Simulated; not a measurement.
**Molecular dynamics, with input and output: BH4ClO2 (part 1 of 3)**

The run: molecular dynamics of BH4ClO2. Method and program: RKS PBE0/def2-SVP.

It belongs to a series of runs on one base structure; here: dynamics from the highest image of the converged band. Figures and captions count atoms from 1; the log counts them from 0 in places.

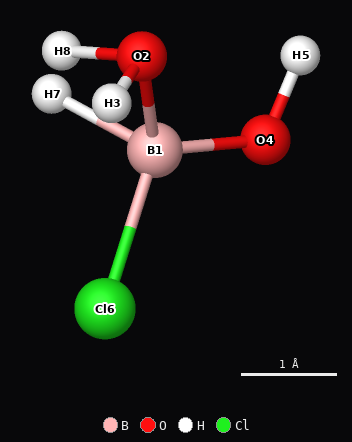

Fig. 1: The starting structure (ball-and-stick view, seen at a tilt; atoms are numbered from 1 in the order of the input). Bond lengths as drawn: B–Cl 1.81 Å, B–H 1.39 Å, B–O 1.37 to 1.57 Å and H–O 0.96 to 1.23 Å.

**The input**
```yaml
crystal:
  periodic: [false, false, false]
  atoms:
    - { symbol: B, position_ang: [-0.05802, 0.138395, 0.003812] }
    - { symbol: O, position_ang: [0.062285, -0.026403, 1.555612] }
    - { symbol: H, position_ang: [-0.813712, -0.223124, 1.91868] }
    - { symbol: O, position_ang: [0.892606, -0.51879, -0.724411] }
    - { symbol: H, position_ang: [1.72789, -0.611844, -0.257145] }
    - { symbol: Cl, position_ang: [-1.767727, -0.039385, -0.549829] }
    - { symbol: H, position_ang: [0.173027, 1.502241, 0.112088] }
    - { symbol: H, position_ang: [0.126553, 1.107812, 1.091893] }
basis:
  gaussian: { orbitals: def2-SVP }
hamiltonian:
  xc: pbe0
md:
  timestep: 0.5
  n_steps: 200
  ensemble: nve
  temperature: 100.0
  initial_velocities: maxwell_boltzmann
  seed: 5664
```

Machine: 1 thread of Intel Xeon (Granite Rapids), 32 GiB of memory available, shared host.

Launch command:
```bash
dft run input.yaml --threads 1 --pin off --max-ram 2048MiB --backend cpu --events-out ev --progress --plain --runs-dir out
```

**Output**
```
Engine: dft, x86_64-unknown-linux-gnu
Functional definition: PBE0
  parameter a = 0.25
  parameter kappa = 0.804
  parameter beta = 0.06672455060314922
  exchange = (1 - a)*pbe_x(kappa = kappa, mu = beta*pi^2/3) + a*exact_x
  correlation = pbe_c(beta = beta)
842 factors; integrals over basis functions are off by at most 3.6e-4 eV
mean field evaluation 1: about -17337.4036 eV, gradient 5.5e1 eV
mean field evaluation 2: about -17330.9262 eV, gradient 8.1e1 eV
mean field evaluation 4: about -17342.5248 eV, gradient 1.3e0 eV
mean field evaluation 8: about -17342.5720 eV, gradient 2.9e-2 eV
mean field -17342.57200042 eV, -637.3277657977 hartree, gradient 7.5e-5 eV, S^2 0.000000; 0 other end points of the search recorded, 0 dependent functions left out
the calculation of the forces begins
reference -17342.57202071 eV, -637.3277665435 hartree; 21, 21 occupied and 59, 59 virtual orbitals, 842 factors
md step     0: t =     0.00 fs  T =   100.0 K  F+E_penalty+E_count = -17342.57200042 eV  E_kin = 0.077556 eV  conserved = -17342.49444442 eV  (24 SCF iters)
these checks for a lower state are left out or cut short: starts, cluster_reference, orbital_swaps, neighbouring_geometries, increment
842 factors; integrals over basis functions are off by at most 3.7e-4 eV
mean field evaluation 16: about -17342.5239 eV, gradient 8.3e-1 eV
mean field -17342.56833987 eV, -637.3276312751 hartree, gradient 1.1e-5 eV, S^2 0.000000; 0 other end points of the search recorded, 0 dependent functions left out
the calculation of the forces begins
reference -17342.56836016 eV, -637.3276320208 hartree; 21, 21 occupied and 59, 59 virtual orbitals, 842 factors
md step     1: t =     0.50 fs  T =    95.4 K  F+E_penalty+E_count = -17342.56833987 eV  E_kin = 0.074019 eV  conserved = -17342.49432057 eV  (31 SCF iters)
[... from here on the SCF iterations and repeated set-up lines of each step are left out, up to the last step ...]
md step     2: t =     1.00 fs  T =    83.8 K  F+E_penalty+E_count = -17342.55907318 eV  E_kin = 0.065007 eV  conserved = -17342.49406602 eV  (32 SCF iters)
md step     3: t =     1.50 fs  T =    70.0 K  F+E_penalty+E_count = -17342.54809875 eV  E_kin = 0.054299 eV  conserved = -17342.49379976 eV  (31 SCF iters)
md step     4: t =     2.00 fs  T =    59.2 K  F+E_penalty+E_count = -17342.53956261 eV  E_kin = 0.045939 eV  conserved = -17342.49362334 eV  (23 SCF iters)
md step     5: t =     2.50 fs  T =    55.0 K  F+E_penalty+E_count = -17342.53623604 eV  E_kin = 0.042642 eV  conserved = -17342.49359368 eV  (24 SCF iters)
md step     6: t =     3.00 fs  T =    57.9 K  F+E_penalty+E_count = -17342.53859244 eV  E_kin = 0.044879 eV  conserved = -17342.49371365 eV  (23 SCF iters)
md step     7: t =     3.50 fs  T =    65.5 K  F+E_penalty+E_count = -17342.54476368 eV  E_kin = 0.050832 eV  conserved = -17342.49393146 eV  (31 SCF iters)
md step     8: t =     4.00 fs  T =    73.8 K  F+E_penalty+E_count = -17342.55138315 eV  E_kin = 0.057233 eV  conserved = -17342.49414973 eV  (32 SCF iters)
md step     9: t =     4.50 fs  T =    78.5 K  F+E_penalty+E_count = -17342.55514481 eV  E_kin = 0.060893 eV  conserved = -17342.49425201 eV  (32 SCF iters)
md step    10: t =     5.00 fs  T =    77.9 K  F+E_penalty+E_count = -17342.55460878 eV  E_kin = 0.060452 eV  conserved = -17342.49415672 eV  (31 SCF iters)
md step    11: t =     5.50 fs  T =    74.2 K  F+E_penalty+E_count = -17342.55140096 eV  E_kin = 0.057519 eV  conserved = -17342.49388178 eV  (32 SCF iters)
md step    12: t =     6.00 fs  T =    72.6 K  F+E_penalty+E_count = -17342.54985381 eV  E_kin = 0.056286 eV  conserved = -17342.49356764 eV  (32 SCF iters)
md step    13: t =     6.50 fs  T =    79.2 K  F+E_penalty+E_count = -17342.55481482 eV  E_kin = 0.061407 eV  conserved = -17342.49340744 eV  (31 SCF iters)
md step    14: t =     7.00 fs  T =    97.0 K  F+E_penalty+E_count = -17342.56874328 eV  E_kin = 0.075238 eV  conserved = -17342.49350485 eV  (31 SCF iters)
md step    15: t =     7.50 fs  T =   124.3 K  F+E_penalty+E_count = -17342.59017899 eV  E_kin = 0.096393 eV  conserved = -17342.49378614 eV  (30 SCF iters)
md step    16: t =     8.00 fs  T =   155.7 K  F+E_penalty+E_count = -17342.61484590 eV  E_kin = 0.120787 eV  conserved = -17342.49405864 eV  (27 SCF iters)
md step    17: t =     8.50 fs  T =   186.2 K  F+E_penalty+E_count = -17342.63854680 eV  E_kin = 0.144390 eV  conserved = -17342.49415649 eV  (30 SCF iters)
md step    18: t =     9.00 fs  T =   213.6 K  F+E_penalty+E_count = -17342.65972093 eV  E_kin = 0.165683 eV  conserved = -17342.49403769 eV  (30 SCF iters)
md step    19: t =     9.50 fs  T =   240.3 K  F+E_penalty+E_count = -17342.68017516 eV  E_kin = 0.186398 eV  conserved = -17342.49377682 eV  (30 SCF iters)
md step    20: t =    10.00 fs  T =   271.4 K  F+E_penalty+E_count = -17342.70401254 eV  E_kin = 0.210514 eV  conserved = -17342.49349849 eV  (30 SCF iters)
md step    21: t =    10.50 fs  T =   312.6 K  F+E_penalty+E_count = -17342.73571865 eV  E_kin = 0.242404 eV  conserved = -17342.49331446 eV  (30 SCF iters)
md step    22: t =    11.00 fs  T =   367.6 K  F+E_penalty+E_count = -17342.77838915 eV  E_kin = 0.285100 eV  conserved = -17342.49328939 eV  (31 SCF iters)
md step    23: t =    11.50 fs  T =   437.4 K  F+E_penalty+E_count = -17342.83268098 eV  E_kin = 0.339252 eV  conserved = -17342.49342879 eV  (30 SCF iters)
md step    24: t =    12.00 fs  T =   519.7 K  F+E_penalty+E_count = -17342.89670565 eV  E_kin = 0.403024 eV  conserved = -17342.49368199 eV  (30 SCF iters)
md step    25: t =    12.50 fs  T =   609.7 K  F+E_penalty+E_count = -17342.96684468 eV  E_kin = 0.472894 eV  conserved = -17342.49395074 eV  (30 SCF iters)
md step    26: t =    13.00 fs  T =   702.9 K  F+E_penalty+E_count = -17343.03929353 eV  E_kin = 0.545174 eV  conserved = -17342.49411924 eV  (30 SCF iters)
md step    27: t =    13.50 fs  T =   796.5 K  F+E_penalty+E_count = -17343.11184444 eV  E_kin = 0.617740 eV  conserved = -17342.49410482 eV  (30 SCF iters)
md step    28: t =    14.00 fs  T =   891.2 K  F+E_penalty+E_count = -17343.18508835 eV  E_kin = 0.691166 eV  conserved = -17342.49392230 eV  (30 SCF iters)
md step    29: t =    14.50 fs  T =   990.8 K  F+E_penalty+E_count = -17343.26209927 eV  E_kin = 0.768391 eV  conserved = -17342.49370864 eV  (30 SCF iters)
md step    30: t =    15.00 fs  T =  1099.4 K  F+E_penalty+E_count = -17343.34629168 eV  E_kin = 0.852633 eV  conserved = -17342.49365821 eV  (30 SCF iters)
md step    31: t =    15.50 fs  T =  1218.0 K  F+E_penalty+E_count = -17343.43850528 eV  E_kin = 0.944627 eV  conserved = -17342.49387857 eV  (30 SCF iters)
md step    32: t =    16.00 fs  T =  1342.4 K  F+E_penalty+E_count = -17343.53543652 eV  E_kin = 1.041144 eV  conserved = -17342.49429251 eV  (31 SCF iters)
md step    33: t =    16.50 fs  T =  1464.9 K  F+E_penalty+E_count = -17343.63080380 eV  E_kin = 1.136106 eV  conserved = -17342.49469736 eV  (30 SCF iters)
md step    34: t =    17.00 fs  T =  1577.5 K  F+E_penalty+E_count = -17343.71840143 eV  E_kin = 1.223482 eV  conserved = -17342.49491949 eV  (27 SCF iters)
md step    35: t =    17.50 fs  T =  1676.0 K  F+E_penalty+E_count = -17343.79476764 eV  E_kin = 1.299847 eV  conserved = -17342.49492062 eV  (30 SCF iters)
md step    36: t =    18.00 fs  T =  1760.1 K  F+E_penalty+E_count = -17343.85987080 eV  E_kin = 1.365089 eV  conserved = -17342.49478181 eV  (30 SCF iters)
md step    37: t =    18.50 fs  T =  1832.6 K  F+E_penalty+E_count = -17343.91594477 eV  E_kin = 1.421320 eV  conserved = -17342.49462477 eV  (30 SCF iters)
md step    38: t =    19.00 fs  T =  1896.8 K  F+E_penalty+E_count = -17343.96561977 eV  E_kin = 1.471077 eV  conserved = -17342.49454297 eV  (30 SCF iters)
md step    39: t =    19.50 fs  T =  1954.5 K  F+E_penalty+E_count = -17344.01042415 eV  E_kin = 1.515851 eV  conserved = -17342.49457277 eV  (30 SCF iters)
md step    40: t =    20.00 fs  T =  2005.6 K  F+E_penalty+E_count = -17344.05015301 eV  E_kin = 1.555456 eV  conserved = -17342.49469693 eV  (30 SCF iters)
md step    41: t =    20.50 fs  T =  2047.9 K  F+E_penalty+E_count = -17344.08310044 eV  E_kin = 1.588241 eV  conserved = -17342.49485912 eV  (30 SCF iters)
md step    42: t =    21.00 fs  T =  2078.5 K  F+E_penalty+E_count = -17344.10694203 eV  E_kin = 1.611963 eV  conserved = -17342.49497916 eV  (30 SCF iters)
md step    43: t =    21.50 fs  T =  2095.3 K  F+E_penalty+E_count = -17344.12002969 eV  E_kin = 1.625065 eV  conserved = -17342.49496517 eV  (30 SCF iters)
md step    44: t =    22.00 fs  T =  2099.2 K  F+E_penalty+E_count = -17344.12282987 eV  E_kin = 1.628083 eV  conserved = -17342.49474681 eV  (30 SCF iters)
md step    45: t =    22.50 fs  T =  2094.8 K  F+E_penalty+E_count = -17344.11895275 eV  E_kin = 1.624618 eV  conserved = -17342.49433443 eV  (30 SCF iters)
md step    46: t =    23.00 fs  T =  2090.2 K  F+E_penalty+E_count = -17344.11490164 eV  E_kin = 1.621041 eV  conserved = -17342.49386102 eV  (30 SCF iters)
md step    47: t =    23.50 fs  T =  2094.5 K  F+E_penalty+E_count = -17344.11798124 eV  E_kin = 1.624442 eV  conserved = -17342.49353930 eV  (30 SCF iters)
md step    48: t =    24.00 fs  T =  2114.0 K  F+E_penalty+E_count = -17344.13309198 eV  E_kin = 1.639569 eV  conserved = -17342.49352329 eV  (30 SCF iters)
md step    49: t =    24.50 fs  T =  2149.0 K  F+E_penalty+E_count = -17344.16046346 eV  E_kin = 1.666675 eV  conserved = -17342.49378846 eV  (30 SCF iters)
md step    50: t =    25.00 fs  T =  2194.4 K  F+E_penalty+E_count = -17344.19602051 eV  E_kin = 1.701859 eV  conserved = -17342.49416152 eV  (30 SCF iters)
md step    51: t =    25.50 fs  T =  2242.9 K  F+E_penalty+E_count = -17344.23396495 eV  E_kin = 1.739504 eV  conserved = -17342.49446097 eV  (30 SCF iters)
md step    52: t =    26.00 fs  T =  2288.6 K  F+E_penalty+E_count = -17344.26955693 eV  E_kin = 1.774955 eV  conserved = -17342.49460172 eV  (26 SCF iters)
md step    53: t =    26.50 fs  T =  2328.5 K  F+E_penalty+E_count = -17344.30048669 eV  E_kin = 1.805885 eV  conserved = -17342.49460213 eV  (30 SCF iters)
md step    54: t =    27.00 fs  T =  2362.3 K  F+E_penalty+E_count = -17344.32664126 eV  E_kin = 1.832106 eV  conserved = -17342.49453524 eV  (30 SCF iters)
md step    55: t =    27.50 fs  T =  2391.2 K  F+E_penalty+E_count = -17344.34897562 eV  E_kin = 1.854496 eV  conserved = -17342.49447989 eV  (30 SCF iters)
md step    56: t =    28.00 fs  T =  2416.0 K  F+E_penalty+E_count = -17344.36824871 eV  E_kin = 1.873754 eV  conserved = -17342.49449480 eV  (30 SCF iters)
md step    57: t =    28.50 fs  T =  2436.2 K  F+E_penalty+E_count = -17344.38405401 eV  E_kin = 1.889443 eV  conserved = -17342.49461085 eV  (30 SCF iters)
md step    58: t =    29.00 fs  T =  2449.2 K  F+E_penalty+E_count = -17344.39433691 eV  E_kin = 1.899521 eV  conserved = -17342.49481567 eV  (30 SCF iters)
md step    59: t =    29.50 fs  T =  2450.6 K  F+E_penalty+E_count = -17344.39562548 eV  E_kin = 1.900586 eV  conserved = -17342.49503977 eV  (30 SCF iters)
md step    60: t =    30.00 fs  T =  2435.7 K  F+E_penalty+E_count = -17344.38416988 eV  E_kin = 1.889006 eV  conserved = -17342.49516419 eV  (30 SCF iters)
md step    61: t =    30.50 fs  T =  2401.8 K  F+E_penalty+E_count = -17344.35781936 eV  E_kin = 1.862747 eV  conserved = -17342.49507229 eV  (30 SCF iters)
md step    62: t =    31.00 fs  T =  2350.6 K  F+E_penalty+E_count = -17344.31778669 eV  E_kin = 1.823050 eV  conserved = -17342.49473713 eV  (30 SCF iters)
md step    63: t =    31.50 fs  T =  2288.3 K  F+E_penalty+E_count = -17344.26900382 eV  E_kin = 1.774726 eV  conserved = -17342.49427816 eV  (30 SCF iters)
md step    64: t =    32.00 fs  T =  2223.4 K  F+E_penalty+E_count = -17344.21827867 eV  E_kin = 1.724360 eV  conserved = -17342.49391899 eV  (30 SCF iters)
md step    65: t =    32.50 fs  T =  2162.5 K  F+E_penalty+E_count = -17344.17097685 eV  E_kin = 1.677144 eV  conserved = -17342.49383247 eV  (30 SCF iters)
md step    66: t =    33.00 fs  T =  2107.5 K  F+E_penalty+E_count = -17344.12847548 eV  E_kin = 1.634468 eV  conserved = -17342.49400711 eV  (30 SCF iters)
md step    67: t =    33.50 fs  T =  2055.4 K  F+E_penalty+E_count = -17344.08832050 eV  E_kin = 1.594058 eV  conserved = -17342.49426255 eV  (30 SCF iters)
md step    68: t =    34.00 fs  T =  2001.7 K  F+E_penalty+E_count = -17344.04686875 eV  E_kin = 1.552474 eV  conserved = -17342.49439486 eV  (30 SCF iters)
md step    69: t =    34.50 fs  T =  1944.4 K  F+E_penalty+E_count = -17344.00233582 eV  E_kin = 1.508029 eV  conserved = -17342.49430634 eV  (30 SCF iters)
md step    70: t =    35.00 fs  T =  1885.4 K  F+E_penalty+E_count = -17343.95630579 eV  E_kin = 1.462273 eV  conserved = -17342.49403232 eV  (26 SCF iters)
md step    71: t =    35.50 fs  T =  1830.3 K  F+E_penalty+E_count = -17343.91322228 eV  E_kin = 1.419532 eV  conserved = -17342.49369067 eV  (30 SCF iters)
md step    72: t =    36.00 fs  T =  1786.0 K  F+E_penalty+E_count = -17343.87855858 eV  E_kin = 1.385141 eV  conserved = -17342.49341799 eV  (30 SCF iters)
md step    73: t =    36.50 fs  T =  1757.9 K  F+E_penalty+E_count = -17343.85666217 eV  E_kin = 1.363344 eV  conserved = -17342.49331865 eV  (30 SCF iters)
md step    74: t =    37.00 fs  T =  1748.0 K  F+E_penalty+E_count = -17343.84910186 eV  E_kin = 1.355672 eV  conserved = -17342.49342959 eV  (31 SCF iters)
md step    75: t =    37.50 fs  T =  1754.1 K  F+E_penalty+E_count = -17343.85408703 eV  E_kin = 1.360381 eV  conserved = -17342.49370623 eV  (31 SCF iters)
md step    76: t =    38.00 fs  T =  1770.5 K  F+E_penalty+E_count = -17343.86719043 eV  E_kin = 1.373156 eV  conserved = -17342.49403432 eV  (31 SCF iters)
md step    77: t =    38.50 fs  T =  1790.8 K  F+E_penalty+E_count = -17343.88316904 eV  E_kin = 1.388900 eV  conserved = -17342.49426892 eV  (31 SCF iters)
md step    78: t =    39.00 fs  T =  1810.2 K  F+E_penalty+E_count = -17343.89823986 eV  E_kin = 1.403944 eV  conserved = -17342.49429577 eV  (31 SCF iters)
md step    79: t =    39.50 fs  T =  1828.0 K  F+E_penalty+E_count = -17343.91183833 eV  E_kin = 1.417739 eV  conserved = -17342.49409973 eV  (31 SCF iters)
md step    80: t =    40.00 fs  T =  1847.7 K  F+E_penalty+E_count = -17343.92680271 eV  E_kin = 1.432996 eV  conserved = -17342.49380714 eV  (31 SCF iters)
md step    81: t =    40.50 fs  T =  1874.5 K  F+E_penalty+E_count = -17343.94741954 eV  E_kin = 1.453779 eV  conserved = -17342.49364005 eV  (30 SCF iters)
md step    82: t =    41.00 fs  T =  1911.3 K  F+E_penalty+E_count = -17343.97609977 eV  E_kin = 1.482331 eV  conserved = -17342.49376890 eV  (30 SCF iters)
md step    83: t =    41.50 fs  T =  1955.6 K  F+E_penalty+E_count = -17344.01087731 eV  E_kin = 1.516707 eV  conserved = -17342.49417015 eV  (30 SCF iters)
md step    84: t =    42.00 fs  T =  2000.0 K  F+E_penalty+E_count = -17344.04577851 eV  E_kin = 1.551146 eV  conserved = -17342.49463266 eV  (30 SCF iters)
md step    85: t =    42.50 fs  T =  2036.0 K  F+E_penalty+E_count = -17344.07394550 eV  E_kin = 1.579028 eV  conserved = -17342.49491735 eV  (30 SCF iters)
md step    86: t =    43.00 fs  T =  2058.3 K  F+E_penalty+E_count = -17344.09121181 eV  E_kin = 1.596296 eV  conserved = -17342.49491541 eV  (30 SCF iters)
md step    87: t =    43.50 fs  T =  2067.0 K  F+E_penalty+E_count = -17344.09778843 eV  E_kin = 1.603106 eV  conserved = -17342.49468288 eV  (30 SCF iters)
md step    88: t =    44.00 fs  T =  2067.0 K  F+E_penalty+E_count = -17344.09746239 eV  E_kin = 1.603094 eV  conserved = -17342.49436849 eV  (26 SCF iters)
md step    89: t =    44.50 fs  T =  2064.6 K  F+E_penalty+E_count = -17344.09532642 eV  E_kin = 1.601209 eV  conserved = -17342.49411757 eV  (30 SCF iters)
md step    90: t =    45.00 fs  T =  2064.9 K  F+E_penalty+E_count = -17344.09548848 eV  E_kin = 1.601476 eV  conserved = -17342.49401290 eV  (30 SCF iters)
md step    91: t =    45.50 fs  T =  2070.3 K  F+E_penalty+E_count = -17344.09972927 eV  E_kin = 1.605669 eV  conserved = -17342.49406070 eV  (30 SCF iters)
md step    92: t =    46.00 fs  T =  2080.0 K  F+E_penalty+E_count = -17344.10737118 eV  E_kin = 1.613164 eV  conserved = -17342.49420679 eV  (30 SCF iters)
md step    93: t =    46.50 fs  T =  2091.1 K  F+E_penalty+E_count = -17344.11613883 eV  E_kin = 1.621778 eV  conserved = -17342.49436057 eV  (30 SCF iters)
md step    94: t =    47.00 fs  T =  2100.7 K  F+E_penalty+E_count = -17344.12362893 eV  E_kin = 1.629209 eV  conserved = -17342.49441959 eV  (30 SCF iters)
md step    95: t =    47.50 fs  T =  2107.7 K  F+E_penalty+E_count = -17344.12893952 eV  E_kin = 1.634628 eV  conserved = -17342.49431126 eV  (30 SCF iters)
md step    96: t =    48.00 fs  T =  2114.2 K  F+E_penalty+E_count = -17344.13376365 eV  E_kin = 1.639710 eV  conserved = -17342.49405354 eV  (30 SCF iters)
md step    97: t =    48.50 fs  T =  2125.2 K  F+E_penalty+E_count = -17344.14203970 eV  E_kin = 1.648251 eV  conserved = -17342.49378915 eV  (30 SCF iters)
md step    98: t =    49.00 fs  T =  2145.6 K  F+E_penalty+E_count = -17344.15774447 eV  E_kin = 1.664023 eV  conserved = -17342.49372116 eV  (30 SCF iters)
md step    99: t =    49.50 fs  T =  2176.4 K  F+E_penalty+E_count = -17344.18185731 eV  E_kin = 1.687897 eV  conserved = -17342.49396036 eV  (30 SCF iters)
md step   100: t =    50.00 fs  T =  2213.0 K  F+E_penalty+E_count = -17344.21073699 eV  E_kin = 1.716320 eV  conserved = -17342.49441657 eV  (30 SCF iters)
md step   101: t =    50.50 fs  T =  2246.9 K  F+E_penalty+E_count = -17344.23745741 eV  E_kin = 1.742599 eV  conserved = -17342.49485797 eV  (30 SCF iters)
md step   102: t =    51.00 fs  T =  2269.5 K  F+E_penalty+E_count = -17344.25523394 eV  E_kin = 1.760147 eV  conserved = -17342.49508679 eV  (30 SCF iters)
md step   103: t =    51.50 fs  T =  2276.3 K  F+E_penalty+E_count = -17344.26043587 eV  E_kin = 1.765385 eV  conserved = -17342.49505085 eV  (30 SCF iters)
md step   104: t =    52.00 fs  T =  2267.6 K  F+E_penalty+E_count = -17344.25347552 eV  E_kin = 1.758648 eV  conserved = -17342.49482790 eV  (30 SCF iters)
md step   105: t =    52.50 fs  T =  2247.6 K  F+E_penalty+E_count = -17344.23770574 eV  E_kin = 1.743163 eV  conserved = -17342.49454231 eV  (29 SCF iters)
md step   106: t =    53.00 fs  T =  2221.9 K  F+E_penalty+E_count = -17344.21752975 eV  E_kin = 1.723234 eV  conserved = -17342.49429564 eV  (25 SCF iters)
md step   107: t =    53.50 fs  T =  2195.4 K  F+E_penalty+E_count = -17344.19677876 eV  E_kin = 1.702631 eV  conserved = -17342.49414744 eV  (30 SCF iters)
md step   108: t =    54.00 fs  T =  2170.8 K  F+E_penalty+E_count = -17344.17772433 eV  E_kin = 1.683603 eV  conserved = -17342.49412111 eV  (30 SCF iters)
```

The PBE0/def2-SVP dynamics run behind this (8 atoms in its input) took 4.5 min (wall time) on one thread of Intel Xeon 6975P-C (Granite Rapids). The machine was shared, so the time is rough. The program was a development build.
